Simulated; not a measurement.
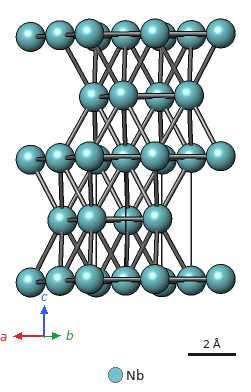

Starting structure of crystalline Nb (built on the dhcp_194 type) (coarse preliminary run). Style: ball-and-stick. Shown: the cell of the calculation, repeated 2 × 2 × 1 with one cell outlined, from a free direction.

Case: dhcp type (P6_3/mmc, No. 194).

These are results of an electronic-structure code, DFT PBE, scalar-relativistic, plane waves, PAW, not measurements.

Input
```yaml
crystal:
  lattice:
    - [2.8415144824, 0.0, 0.0]
    - [-1.4207572412, 2.460823727, 0.0]
    - [0.0, 0.0, 10.6182260839]
  atoms:
    - { symbol: Nb, position: [0.0, 0.0, 0.0] }
    - { symbol: Nb, position: [0.0, 0.0, 0.5] }
    - { symbol: Nb, position: [0.3333333333, 0.6666666667, 0.75] }
    - { symbol: Nb, position: [0.6666666667, 0.3333333333, 0.25] }
basis:
  ecutwfc: 420
kpoints:
  mp_grid: { grid: [9, 9, 2] }
hamiltonian:
  xc: pbe
scf:
  occupations: { method: gaussian, width: 0.1 }
  lower_state_search: "off"
output:
  forces: true
  stress: true
  eigenvalues: true
relax:
  adjacent_minimum: "off"
  f_tol: 0.04
  max_steps: 70
  cell: { stress_tol: 0.4 }
```

Where does the relaxation end?

Answer. The atoms keep their places relative to the cell (all moves are under 0.005 Å). Cell: a = b 2.842 → 2.856 Å (+0.5 %), c 10.618 → 10.583 Å (−0.3 %). Volume +0.7 %. Near-neighbour distances that change, for instance: Nb1–Nb1 2.842 → 2.856 Å. The space group stays P6_3/mmc (No. 194). The energy falls by 0.8 meV per atom in 1 accepted move (3 points after the start). All forces vanish by symmetry, so only the cell relaxes. Pressure: 1.07 GPa at the start and −0.05 GPa at the end. The line search rejected the trial step at point 1 of the run. The SCF was repeated once at an unchanged geometry on a basis and grid sized afresh for the cell, which shifted the energy by less than 0.05 meV per atom at most.

The structure at the end:

```
Nb
1.0
     2.85554    0.00000    0.00000
    -1.42777    2.47297    0.00000
     0.00000    0.00000   10.58287
Nb
4
Direct
  0.00000 0.00000 0.00000
  0.00000 0.00000 0.50000
  0.33333 0.66667 0.75000
  0.66667 0.33333 0.25000
```

Time and hardware: the PBE cell relaxation behind this (4 atoms in its input) took 9.2 s of wall time on one thread (processor not recorded). The program was a development build.
